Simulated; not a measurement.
**Lattice dynamics of (InAs)3(CdS)1 [001] superlattice, started as zinc blende**

How does (InAs)3(CdS)1 [001] superlattice, started as zinc blende vibrate, and is this structure a minimum?

Calculated with an electronic-structure code; DFT LDA, scalar-relativistic, plane waves, PAW.

The structure was built from a prototype and need not be the compound's stable phase.

### Step 1. Set-up

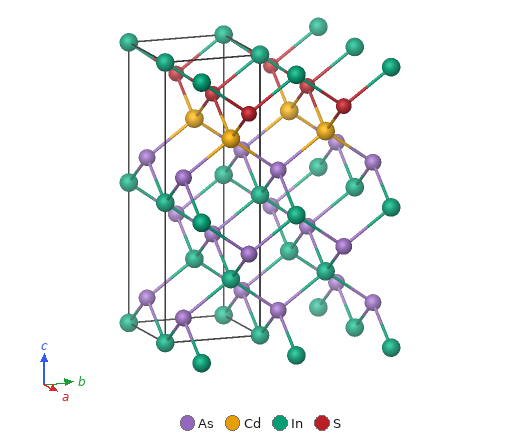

Start, viewed slightly off an axis; arsenic purple, cadmium orange, indium teal, sulfur red. 2×2×1 cells are drawn. Some periodic images of atoms are drawn too.

### Step 2. Relaxation

The cell and atoms are relaxed, since residual forces and stress would shift the frequencies.

input.yaml

```yaml
crystal:
  lattice:
    - [3.0, 3.0, 0.0]
    - [-3.0, 3.0, 0.0]
    - [0.0, 0.0, 12.0]
  atoms:
    - { symbol: As, position: [0.5, 1.0, 0.125] }
    - { symbol: As, position: [0.0, 0.5, 0.375] }
    - { symbol: As, position: [0.5, 1.0, 0.625] }
    - { symbol: Cd, position: [0.5, 0.5, 0.75] }
    - { symbol: In, position: [0.0, 0.0, 0.0] }
    - { symbol: In, position: [0.5, 0.5, 0.25] }
    - { symbol: In, position: [0.0, 0.0, 0.5] }
    - { symbol: S, position: [0.0, 0.5, 0.875] }
kpoints:
  mp_grid: { grid: [8, 8, 4] }
hamiltonian:
  xc: lda
scf:
  occupations: { method: gaussian, width: 0.1 }
output:
  forces: true
  stress: true
  eigenvalues: true
relax:
  adjacent_minimum: "off"
  f_tol: 0.005
  max_steps: 80
  cell: { stress_tol: 0.05 }
```

Launch:

```
> dft run input.yaml --threads 8 --pin off --max-ram 14336MiB --backend cpu --events-out ev --progress --plain --runs-dir out
```

Numbers of over 12 decimals in the logs are rounded to 6 here.

The program printed:

```text
Engine: dft, aarch64-unknown-linux-gnu
Pseudopotentials: kind: paw
Pseudopotential: As, paw, valence charge 15, recommended cutoff 420 eV (normal), As.paw
Pseudopotential: Cd, paw, valence charge 20, recommended cutoff 420 eV (normal), Cd.paw
Pseudopotential: In, paw, valence charge 13, recommended cutoff 420 eV (normal), In.paw
Pseudopotential: S, paw, valence charge 6, recommended cutoff 420 eV (normal), S.paw
Functional definition: SPW92
  exchange = slater_x
  correlation = pw_c
Crystal: 8 atoms, lattice volume = 216.000 Å³
Basis set: ecut = 420 eV, 4225 PW (Γ)
Bands: 66, of which v1, the nominal top of the filled ones, is band 55 counted from 1 (54 counted from 0)
Symmetry: 4 space group operations
Space group: Pmm2 (ITA 25), of the structure as read, at distance tolerance 6.0e-5 Å
k-points: 75 of 256 (time reversal used)
Non-local potential: As, projectors of the file, l = 0: 2, l = 1: 2, l = 2: 3, l = 3: 1
Non-local potential: Cd, projectors of the file, l = 0: 3, l = 1: 2, l = 2: 2, l = 3: 1
Non-local potential: In, projectors of the file, l = 0: 2, l = 1: 2, l = 2: 2, l = 3: 2
Non-local potential: S, projectors of the file, l = 0: 2, l = 1: 2, l = 2: 2
PAW form: soft (Blöchl's): semilocal exchange-correlation on the pseudo side does not see the compensation charge
PAW frozen core: As, regenerated for the run's functional, and the local potential with it (the file was generated under x = pbe(κ = 0.804, μ = 0.219515), c = pbe(β = 0.066725))
PAW frozen core: Cd, regenerated for the run's functional, and the local potential with it (the file was generated under x = pbe(κ = 0.804, μ = 0.219515), c = pbe(β = 0.066725))
PAW frozen core: In, regenerated for the run's functional, and the local potential with it (the file was generated under x = pbe(κ = 0.804, μ = 0.219515), c = pbe(β = 0.066725))
PAW frozen core: S, regenerated for the run's functional, and the local potential with it (the file was generated under x = pbe(κ = 0.804, μ = 0.219515), c = pbe(β = 0.066725))
PAW one-centre angular grid: As, 590 points (default); XC on 64 Gauss nodes
PAW one-centre angular grid: Cd, 590 points (default); XC on 64 Gauss nodes
PAW one-centre angular grid: In, 590 points (default); XC on 64 Gauss nodes
PAW one-centre angular grid: S, 110 points (default); XC on 64 Gauss nodes
Initial density: superposition of atomic densities (neutral atoms: chi_scale 0, normalization atom), corrected by the library's trained network
Initial wavefunctions: pseudopotential atomic-orbital guess
Functional: x = slater, c = lda
SCF iter   1: F=—  HF=-39681.969672 eV  |F-HF|=—  |Δ(HF+E_count)|=         —  Δρ=7.31e-3  dr2=1.04e-1  ethr=1.77e-3  ⟨swp⟩=6.5  Hψ=17715  notcnv=0  defer=9
preconditioner: auto → LDOS  [insulator: Δε(μ)=0.119 eV  Ē_g=12.996 eV  σ=0.100 eV  W_gap=0.57  n_scr=56 (ndim 8)  ℏωp=21.4 eV  f_vac=0.106  D(μ)=0.45/eV (n_scr^D=2)  ε∞_Penn≈3.7  β→1.0]
SCF iter   2: F=—  HF=-39681.971773 eV  |F-HF|=—  |Δ(HF+E_count)|=   2.10e-3  Δρ=5.83e-3  dr2=9.14e-2  ethr=9.46e-5  ⟨swp⟩=2.0  Hψ=10294  notcnv=0  defer=356
SCF iter   3: F=—  HF=-39681.938502 eV  |F-HF|=—  |Δ(HF+E_count)|=   3.33e-2  Δρ=9.23e-4  dr2=5.72e-3  ethr=8.30e-5  ⟨swp⟩=2.0  Hψ=9113  notcnv=0  defer=356
SCF iter   4: F=—  HF=-39681.937436 eV  |F-HF|=—  |Δ(HF+E_count)|=   1.07e-3  Δρ=3.23e-4  dr2=1.48e-3  ethr=5.20e-6  ⟨swp⟩=2.0  Hψ=6517  notcnv=0  defer=356
SCF iter   5: F=—  HF=-39681.937184 eV  |F-HF|=—  |Δ(HF+E_count)|=   2.52e-4  Δρ=1.02e-4  dr2=3.00e-5  ethr=1.35e-6  ⟨swp⟩=1.8  Hψ=5343  notcnv=0  defer=291
SCF iter   6: F=—  HF=-39681.937219 eV  |F-HF|=—  |Δ(HF+E_count)|=   3.54e-5  Δρ=2.55e-5  dr2=2.24e-6  ethr=2.73e-8  ⟨swp⟩=2.0  Hψ=7591  notcnv=0  defer=138
SCF iter   7: F=—  HF=-39681.937219 eV  |F-HF|=—  |Δ(HF+E_count)|=   2.78e-7  Δρ=9.30e-6  dr2=2.58e-7  ethr=2.04e-9  ⟨swp⟩=2.0  Hψ=6516  notcnv=0  defer=138
SCF iter   8: F=—  HF=-39681.937219 eV  |F-HF|=—  |Δ(HF+E_count)|=   1.18e-8  Δρ=4.12e-6  dr2=1.38e-7  ethr=9.09e-11  ⟨swp⟩=9.3  Hψ=20483  notcnv=0
SCF iter   9: F=-39681.937219 eV  HF=-39681.937219 eV  |F-HF|=3.71e-10  |Δ(HF+E_count)|=   1.75e-8  Δρ=1.15e-6  dr2=2.52e-9  ethr=9.09e-11  ⟨swp⟩=3.9  Hψ=13537  notcnv=0
SCF 1 converged in 9 iterations: F = -39681.937219 eV  dr2 = 2.52e-9
  greatest PAW one-centre occupation: 1.000 electrons in one spin orbital (limit 2), on the Cd atom at site 3 (counted from 0), in its partial waves of l = 0
relax step   1: F+E_penalty+E_count = -39681.93721901 eV  Δ(F+E_penalty+E_count) = +0.000e0 eV  max|allowed force component| = 4.557e-1 eV/Å  Δτ_max = 0.0000 Å  P = -0.818 GPa  Ω = 216.000 Å³  (9 SCF iters, dr2 threshold 1.00e-7 eV, accepted)
Crystal: 8 atoms, lattice volume = 211.783 Å³
Basis set: ecut = 420 eV, 4079 PW (Γ)
Initial density: handed on by an earlier stage of this run
Initial wavefunctions: those handed on with the density
iter 1 solved again at ethr=3.78e-5 eV; its pass at ethr=3.10e-3 eV (dr2=4.15e-2 eV) is discarded
SCF iter   1: F=—  HF=-39682.003249 eV  |F-HF|=—  |Δ(HF+E_count)|=         —  Δρ=5.76e-3  dr2=4.19e-2  ethr=3.78e-5  ⟨swp⟩=2.0  Hψ=23140  notcnv=0
preconditioner: auto → Resta (q_TF=auto, 2.446 Å⁻¹)  ε∞=3.7  [insulator: Δε(μ)=0.182 eV  Ē_g=13.140 eV  σ=0.100 eV  W_gap=0.68  n_scr=56 (ndim 8)  ℏωp=21.7 eV  f_vac=0.084  D(μ)=0.19/eV (n_scr^D=0)  ε∞_Penn≈3.7]
SCF iter   2: F=—  HF=-39681.991768 eV  |F-HF|=—  |Δ(HF+E_count)|=   1.15e-2  Δρ=2.90e-3  dr2=1.18e-2  ethr=3.78e-5  ⟨swp⟩=2.2  Hψ=5967  notcnv=0
SCF iter   3: F=—  HF=-39681.988373 eV  |F-HF|=—  |Δ(HF+E_count)|=   3.40e-3  Δρ=4.56e-4  dr2=4.82e-4  ethr=1.07e-5  ⟨swp⟩=2.7  Hψ=8826  notcnv=0
SCF iter   4: F=—  HF=-39681.988313 eV  |F-HF|=—  |Δ(HF+E_count)|=   5.97e-5  Δρ=1.38e-4  dr2=9.12e-5  ethr=4.38e-7  ⟨swp⟩=2.0  Hψ=9001  notcnv=0
SCF iter   5: F=—  HF=-39681.988287 eV  |F-HF|=—  |Δ(HF+E_count)|=   2.63e-5  Δρ=5.88e-5  dr2=1.03e-5  ethr=8.29e-8  ⟨swp⟩=2.0  Hψ=8401  notcnv=0
SCF iter   6: F=—  HF=-39681.988288 eV  |F-HF|=—  |Δ(HF+E_count)|=   1.36e-6  Δρ=2.56e-5  dr2=2.08e-6  ethr=9.36e-9  ⟨swp⟩=2.1  Hψ=8097  notcnv=0
SCF iter   7: F=-39681.988288 eV  HF=-39681.988288 eV  |F-HF|=1.03e-7  |Δ(HF+E_count)|=   6.53e-8  Δρ=6.91e-6  dr2=1.91e-7  ethr=7.27e-10  ⟨swp⟩=6.2  Hψ=19353  notcnv=0
SCF 2 converged in 7 iterations: F = -39681.988288 eV  dr2 = 1.91e-7
relax step   2: F+E_penalty+E_count = -39681.98828792 eV  Δ(F+E_penalty+E_count) = -5.107e-2 eV  max|allowed force component| = 3.878e-1 eV/Å  Δτ_max = 0.1322 Å  P = +0.308 GPa  Ω = 211.783 Å³  energy of the carried Pulay correction = +6.689e-4 eV  (7 SCF iters, dr2 threshold 8.00e-7 eV, accepted)
Crystal: 8 atoms, lattice volume = 212.076 Å³
Basis set: ecut = 420 eV, 4091 PW (Γ)
iter 1 solved again at ethr=7.24e-6 eV; its pass at ethr=3.10e-3 eV (dr2=7.96e-3 eV) is discarded
SCF iter   1: F=—  HF=-39682.012128 eV  |F-HF|=—  |Δ(HF+E_count)|=         —  Δρ=2.39e-3  dr2=7.84e-3  ethr=7.24e-6  ⟨swp⟩=2.6  Hψ=21458  notcnv=0
preconditioner: auto → Resta (q_TF=auto, 2.446 Å⁻¹)  ε∞=3.7  [insulator: Δε(μ)=0.149 eV  Ē_g=13.131 eV  σ=0.100 eV  W_gap=0.65  n_scr=56 (ndim 8)  ℏωp=21.6 eV  f_vac=0.088  D(μ)=0.21/eV (n_scr^D=0)  ε∞_Penn≈3.7]
SCF iter   2: F=—  HF=-39682.010123 eV  |F-HF|=—  |Δ(HF+E_count)|=   2.01e-3  Δρ=1.17e-3  dr2=1.88e-3  ethr=7.12e-6  ⟨swp⟩=2.0  Hψ=5441  notcnv=0
SCF iter   3: F=—  HF=-39682.009574 eV  |F-HF|=—  |Δ(HF+E_count)|=   5.50e-4  Δρ=2.82e-4  dr2=2.51e-4  ethr=1.70e-6  ⟨swp⟩=2.0  Hψ=8574  notcnv=0
SCF iter   4: F=—  HF=-39682.009554 eV  |F-HF|=—  |Δ(HF+E_count)|=   1.94e-5  Δρ=5.92e-5  dr2=1.84e-5  ethr=2.28e-7  ⟨swp⟩=2.0  Hψ=8776  notcnv=0
SCF iter   5: F=—  HF=-39682.009552 eV  |F-HF|=—  |Δ(HF+E_count)|=   2.45e-6  Δρ=2.90e-5  dr2=2.24e-6  ethr=1.67e-8  ⟨swp⟩=2.0  Hψ=8744  notcnv=0
SCF iter   6: F=-39682.009552 eV  HF=-39682.009552 eV  |F-HF|=2.21e-7  |Δ(HF+E_count)|=   2.20e-7  Δρ=1.01e-5  dr2=3.70e-7  ethr=7.27e-10  ⟨swp⟩=6.3  Hψ=21194  notcnv=0
SCF 3 converged in 6 iterations: F = -39682.009552 eV  dr2 = 3.70e-7
relax step   3: F+E_penalty+E_count = -39682.00955177 eV  Δ(F+E_penalty+E_count) = -2.126e-2 eV  max|allowed force component| = 9.642e-2 eV/Å  Δτ_max = 0.0631 Å  P = +0.184 GPa  Ω = 212.076 Å³  energy of the carried Pulay correction = +6.219e-4 eV  (6 SCF iters, dr2 threshold 8.00e-7 eV, accepted)
[...]
relax step   4: F+E_penalty+E_count = -39682.01075359 eV  Δ(F+E_penalty+E_count) = -1.202e-3 eV  max|allowed force component| = 1.359e-2 eV/Å  Δτ_max = 0.0055 Å  P = +0.020 GPa  Ω = 212.658 Å³  energy of the carried Pulay correction = +5.290e-4 eV  (4 SCF iters, dr2 threshold 5.81e-7 eV, accepted)
[...]
relax step   5: F+E_penalty+E_count = -39682.01078046 eV  Δ(F+E_penalty+E_count) = -2.687e-5 eV  max|allowed force component| = 4.261e-3 eV/Å  Δτ_max = 0.0009 Å  P = -0.001 GPa  Ω = 212.727 Å³  energy of the carried Pulay correction = +5.181e-4 eV  (5 SCF iters, dr2 threshold 1.15e-8 eV, accepted)
Initial wavefunctions: pseudopotential atomic-orbital guess (no wavefunctions were taken with the density)
iter 1 solved again at ethr=2.42e-7 eV; its pass at ethr=3.10e-3 eV (dr2=2.67e-4 eV) is discarded
SCF iter   1: F=—  HF=-39682.010354 eV  |F-HF|=—  |Δ(HF+E_count)|=         —  Δρ=2.22e-5  dr2=1.62e-7  ethr=2.42e-7  ⟨swp⟩=3.0  Hψ=29679  notcnv=0
eigensolver tolerance schedule: the retry pair's looser diagonalisation over-reported the residual by 1648.73 of it (diagonalisation noise at 0.15 of the residual, at the tolerance the schedule requests for it); recorded, not acted on — ethr = c·dr2/N_el stays at c = 1.0e-1
preconditioner: auto → Resta (q_TF=auto, 2.444 Å⁻¹)  ε∞=3.7  [insulator: Δε(μ)=0.143 eV  Ē_g=13.117 eV  σ=0.100 eV  W_gap=0.64  n_scr=56 (ndim 8)  ℏωp=21.6 eV  f_vac=0.089  D(μ)=0.21/eV (n_scr^D=0)  ε∞_Penn≈3.7]
SCF iter   2: F=—  HF=-39682.010307 eV  |F-HF|=—  |Δ(HF+E_count)|=   4.71e-5  Δρ=1.14e-5  dr2=5.32e-8  ethr=1.47e-10  ⟨swp⟩=2.1  Hψ=9095  notcnv=0
SCF iter   3: F=—  HF=-39682.010307 eV  |F-HF|=—  |Δ(HF+E_count)|=   2.51e-8  Δρ=3.26e-6  dr2=5.48e-9  ethr=4.83e-11  ⟨swp⟩=2.1  Hψ=7612  notcnv=0
SCF iter   4: F=—  HF=-39682.010307 eV  |F-HF|=—  |Δ(HF+E_count)|=  3.06e-10  Δρ=4.92e-7  dr2=3.33e-10  ethr=4.98e-12  ⟨swp⟩=2.1  Hψ=8551  notcnv=0
SCF iter   5: F=-39682.010307 eV  HF=-39682.010307 eV  |F-HF|=1.46e-11  |Δ(HF+E_count)|=  8.73e-11  Δρ=1.12e-7  dr2=4.26e-11  ethr=1.00e-12  ⟨swp⟩=5.6  Hψ=17617  notcnv=0
SCF 6 converged in 5 iterations: F = -39682.010307 eV  dr2 = 4.26e-11
relax step   6: F+E_penalty+E_count = -39682.01030697 eV  Δ(F+E_penalty+E_count) = +4.735e-4 eV  max|allowed force component| = 4.307e-3 eV/Å  Δτ_max = 0.0000 Å  P = -0.002 GPa  Ω = 212.727 Å³  stress off target by 8.71e-3 GPa  SCF on the basis re-selected at this cell (its energy is not comparable with the rows above)  (5 SCF iters)
basis re-selected at this cell: Δ(F+E_penalty+E_count) = +4.735e-4 eV, ΔP = -0.001 GPa vs the last step (what re-selecting the basis moved, of the pressure what is left beyond the Pulay correction that the steps carried, after the strain that the cell walked since its last selection, with what the two solves' SCF thresholds leave and, on support functions, any second-order correction that the steps lacked; it is no measure of the basis error at this ecutwfc). The dense FFT grid was sized anew with the basis: this SCF ran on 30×30×80 points, the steps before it on 30×30×81, so part of this shift can come from that change (see relax.cell in the input reference). [rest of the remark cut]
SCF converged after 5 iterations
Free energy (F): -39682.010307 eV
Harris-Foulkes:  -39682.010307 eV  (|F-HF|=1.46e-11)
Internal energy: -39682.009236 eV  (E = F + TS)
E sigma→0 (E₀):  -39682.009772 eV
Entropy (-TS):   -0.001071 eV (-0.134 meV/atom)
Fermi energy:    7.949136 eV
--- Per-component energies (eV) ---
  E_band       = -1461.456660
  E_kinetic    = 1657.733005
  E_local      = -14204.493143  (includes V_loc(G=0)·N_el)
  E_nonlocal   = -814.643424
  E_hartree    = 6765.241230
  E_xc         = -1149.410709
  E_vxc        = -851.512599  (∫ρ·V_xc dr)
  E_paw        = -21825.380715  (= ΣΔE_a)
  E_vpaw       = -779.023554  (= ΣTr[D̂ρ^β])
  E_aug_tail   = 0.000116  (compensation charges beyond the density's cutoff)
  E_ewald      = -10119.054662
  E_core_change = 7.999066  (= ΣΔE_core)
  E_smearing   = -0.001071  (= −TS)
  E_closure    = -0.000000  (closes the sum)
  Σ components = -39682.010307   (vs F -39682.010307, Δ=0.00e0)
--- Forces (eV/Å), atoms counted from 1 ---
  atom   1  As     0.00000000     0.00000000    -0.00122602
  atom   2  As     0.00000000    -0.00000000     0.00031573
  atom   3  As     0.00000000    -0.00000000    -0.00034505
  atom   4  Cd    -0.00000000     0.00000000     0.00341557
  atom   5  In    -0.00000000    -0.00000000     0.00260562
  atom   6  In    -0.00000000     0.00000000     0.00038173
  atom   7  In    -0.00000000    -0.00000000    -0.00084409
  atom   8  S      0.00000000    -0.00000000    -0.00430745
  max |Σ_I F_I| component: 3.96e-6 eV/Å
--- Stress (GPa, compression-positive) ---
        0.001518      -0.007188      -0.000000
       -0.007188       0.001518       0.000000
       -0.000000       0.000000      -0.008467
  P = ⅓ Tr σ = -0.0018 GPa (-0.018 kbar)
--- Band table (eV; the first three rows and the last of 75) ---
  k-point 0: bands = [... 51 lower, 6.5802, 7.1966, 7.5503, 7.5537, 7.9092, 9.1204, 9.5405, 9.9422, ... 7 higher]
  k-point 1: bands = [... 51 lower, 6.5544, 6.6917, 7.4492, 7.8260, 8.2320, 9.1337, 9.4907, 9.7577, ... 7 higher]
  k-point 2: bands = [... 51 lower, 6.7605, 6.8073, 7.3037, 7.7310, 8.8015, 9.0546, 9.4650, 9.5241, ... 7 higher]
  k-point 74: bands = [... 51 lower, 5.0869, 5.2908, 5.3051, 5.6609, 9.8267, 10.1382, 10.1398, 10.3886, ... 7 higher]
--- Relaxed structure (5 steps of the walk, 5 accepted, 1 SCFs on fresh bases) ---
  F+E_penalty+E_count = -39682.01030697 eV   max|allowed force component| = 4.307e-3 eV/Å   (the final SCF, on the basis selected at the relaxed cell)
  cell:  # Å, volume = 212.7265 Å³
    - [2.999458, 2.999458, 0]
    - [-3.013908, 3.013908, 0]
    - [0, 0, 11.765730]
  atoms:
    - { symbol: As, position: [0.5, 1.0, 0.119139] }
    - { symbol: As, position: [0, 0.5, 0.375409] }
    - { symbol: As, position: [0.5, 1.0, 0.631467] }
    - { symbol: Cd, position: [0.5, 0.5, 0.747562] }
    - { symbol: In, position: [0, 0, -0.00529505] }
    - { symbol: In, position: [0.5, 0.5, 0.249495] }
    - { symbol: In, position: [0, 0, 0.506204] }
    - { symbol: S, position: [0, 0.5, 0.876020] }
```

It took 71 s on 8 threads of Arm Neoverse V2, shared host; peak memory 1.4 GiB.

Step by step:

| step | energy less that of the first step (eV) | largest force component (eV/Å) | pressure (GPa) | volume (Å³) |
| --- | --- | --- | --- | --- |
| 1 | 0.0000 | 0.4557 | -0.82 | 216.00 |
| 2 | -0.0511 | 0.3878 | 0.31 | 211.78 |
| 3 | -0.0723 | 0.0964 | 0.18 | 212.08 |
| 4 | -0.0735 | 0.0136 | 0.02 | 212.66 |
| 5 | -0.0736 | 0.0043 | 0.00 | 212.73 |
| 6* | -0.0731 | 0.0043 | 0.00 | 212.73 |

Relaxation steps marked * repeat the geometry before them on a plane-wave basis chosen anew for their cell, so energy and pressure can jump there.

The run keeps the 4 symmetry operations that it works with, so distortions that break them were not tested.

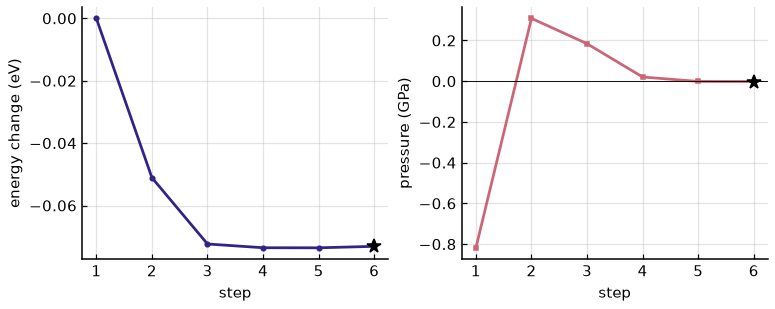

Energy and pressure along the relaxation. Stars mark steps on a basis chosen anew.

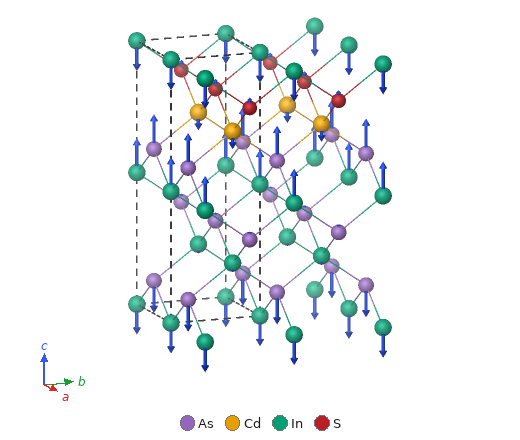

Displacements in the relaxation, exaggerated, measured against the changing cell; the longest in the cell stands for 0.08 Å. 2×2×1 cells are drawn. Some periodic images of atoms are drawn too.

| conventional cell, symmetrised | before | after | change |
| --- | --- | --- | --- |
| a (Å) | 4.243 | 4.242 | -0.0 % |
| b (Å) | 4.243 | 4.262 | +0.5 % |
| c (Å) | 12.000 | 11.766 | -2.0 % |
| volume (Å³/atom) | 27.00 | 26.59 | -1.5 % |

The atoms that moved most (Å, as changes of fractional coordinates times the final cell):

| atom | dx | dy | dz | length |
| --- | --- | --- | --- | --- |
| As3 | 0.000 | 0.000 | 0.076 | 0.076 |
| In7 | 0.000 | 0.000 | 0.073 | 0.073 |
| As1 | 0.000 | 0.000 | -0.069 | 0.069 |
| In5 | 0.000 | 0.000 | -0.062 | 0.062 |
| Cd4 | 0.000 | 0.000 | -0.029 | 0.029 |
| S8 | 0.000 | 0.000 | 0.012 | 0.012 |
| In6 | 0.000 | 0.000 | -0.006 | 0.006 |

This step gave:

| Quantity | Value |
| --- | --- |
| pressure | -0.001810 GPa |
| volume per atom | 26.59 Å³ |
| gap on the k-mesh | 0 eV |

In this step the volume went from 27.00 to 26.59 Å³/atom.

### Step 3. Tight relaxation

Phonons need a cell at rest on their own settings, so the relaxation is repeated with tight tolerances on forces and stress on the k mesh and occupations of the first response run.

input.yaml

```yaml
crystal:
  lattice:
    - [2.9994580605, 2.9994580605, 0.0]
    - [-3.0139076996, 3.0139076996, 0.0]
    - [0.0, 0.0, 11.7657296595]
  atoms:
    - { symbol: As, position: [0.5, 1.0, 0.1191388237] }
    - { symbol: As, position: [0.0, 0.5, 0.3754085041] }
    - { symbol: As, position: [0.5, 1.0, 0.6314668576] }
    - { symbol: Cd, position: [0.5, 0.5, 0.7475617343] }
    - { symbol: In, position: [0.0, 0.0, -0.0052950462] }
    - { symbol: In, position: [0.5, 0.5, 0.2494952649] }
    - { symbol: In, position: [0.0, 0.0, 0.5062036317] }
    - { symbol: S, position: [0.0, 0.5, 0.8760202299] }
kpoints:
  mp_grid: { grid: [8, 8, 4] }
hamiltonian:
  xc: lda
scf:
  occupations: { method: methfessel_paxton, width: 0.15 }
output:
  forces: true
  stress: true
  eigenvalues: true
relax:
  adjacent_minimum: "off"
  f_tol: 0.001
  max_steps: 60
  cell: { stress_tol: 0.01 }
```

The program printed:

```text
[...]
Crystal: 8 atoms, lattice volume = 212.727 Å³
Basis set: ecut = 420 eV, 4115 PW (Γ)
Bands: 66, of which v1, the nominal top of the filled ones, is band 55 counted from 1 (54 counted from 0)
Symmetry: 4 space group operations
[...]
k-points: 75 of 256 (time reversal used)
[...]
- [-3.014614, 3.014614, 0]
    - [0, 0, 11.760637]
  atoms:
    - { symbol: As, position: [0.5, 1.0, 0.119116] }
    - { symbol: As, position: [0, 0.5, 0.375426] }
    - { symbol: As, position: [0.5, 1.0, 0.631513] }
    - { symbol: Cd, position: [0.500000, 0.500000, 0.747570] }
    - { symbol: In, position: [0, 0, -0.00532138] }
    - { symbol: In, position: [0.500000, 0.500000, 0.249496] }
    - { symbol: In, position: [0, 0, 0.506240] }
    - { symbol: S, position: [0, 0.5, 0.875960] }
[key lines of the parts left out:]
SCF converged after 6 iterations
Free energy (F): -39682.009237 eV
Fermi energy:    7.922502 eV
P = ⅓ Tr σ = 0.0006 GPa (0.006 kbar)
```

Elapsed: 47 s, on 8 threads; peak memory 1.4 GiB; 6 min of CPU time.

Little changed from the start: no atom moved by 0.005 Å and no cell edge by 0.1 %.

This step gave:

- pressure: 5.85e-4 GPa

The largest force component left is 0.40 meV/Å and the pressure is 0.001 GPa, within the tolerances set. The cell now holds 26.59 Å³/atom.

[end of part 1 of 2]

[Logs are printed without paths, hosts, clocks, repeated set-up lines and the standing remarks that a program may print on its own settings, such as how far it seeks lower states.]

[Hosts, paths, dates, database ids (printed as entryN), source tags and the programs' standing remarks are cut or masked in the printed files.]
